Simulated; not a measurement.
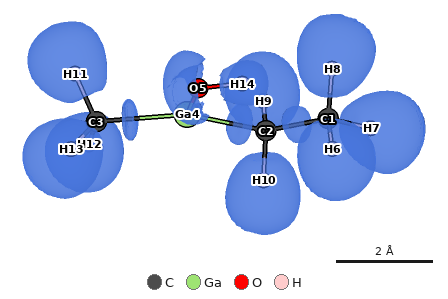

C₃H₉GaO. Isosurface of the electron localisation function at 0.85 (blue), seen from one side. Only the valence region is drawn (cores and ρ < 0.01 e/Å³ removed).

Geometry: B3LYP-D3(BJ)/def2-SVP.

Method: isolated molecule in a Gaussian basis; Kohn-Sham density functional theory, functional PBE0.

Input file:

```
basis:
  gaussian: {orbitals: def2-SVPD}
crystal:
  periodic: [false, false, false]
  atoms:
    - {symbol: C, position_ang: [-0.017091, -0.342702, -2.390999]}
    - {symbol: C, position_ang: [0.172873, -0.122115, -0.886522]}
    - {symbol: C, position_ang: [-0.343688, 2.470955, 1.568347]}
    - {symbol: Ga, position_ang: [-0.364353, 1.679665, -0.235903]}
    - {symbol: O, position_ang: [-0.993857, 2.830093, -1.479557]}
    - {symbol: H, position_ang: [0.571044, 0.375295, -2.986839]}
    - {symbol: H, position_ang: [0.295139, -1.353058, -2.706399]}
    - {symbol: H, position_ang: [-1.071668, -0.224459, -2.691574]}
    - {symbol: H, position_ang: [-0.397677, -0.867905, -0.304325]}
    - {symbol: H, position_ang: [1.228032, -0.275072, -0.596749]}
    - {symbol: H, position_ang: [-1.380744, 2.624104, 1.908715]}
    - {symbol: H, position_ang: [0.177331, 1.842060, 2.305058]}
    - {symbol: H, position_ang: [0.141479, 3.458911, 1.530858]}
    - {symbol: H, position_ang: [-1.029210, 2.477864, -2.377622]}
hamiltonian: {xc: {name: PBE0}}
output: {forces: true, orbitals: {seedname: orbitals}}
```

Command:

```sh
dft run input.yaml --threads 2 --pin off --max-ram 4350MiB --events-out events.jsonl --progress --plain --runs-dir runs
```

Question: Identify the bonds, lone pairs and shells in this picture.

Answer: The ELF exceeds this value in one region between bonded C–C atoms (shared pairs), nine regions around hydrogen nuclei, two lobes of the valence shell of C pointing towards Ga (polar bonds) and one lobe on O, pointing away from the bonds (lone pairs, which may merge into one lobe).

Values along some short contacts:
C–C (1.53 Å): the ELF peaks at about 0.95 between the atoms, as expected for localised, covalent bonding. Ga–O (1.81 Å): the ELF peaks at about 0.85 in the valence shell of O, 0.6 Å from its nucleus, and is about 0.25 at the midpoint.

Time and hardware: the run behind this (14 atoms in its input) took 4.8 s of wall time on 2 threads of Intel Xeon 6975P-C (Granite Rapids). The host was shared, and the program was a development build.
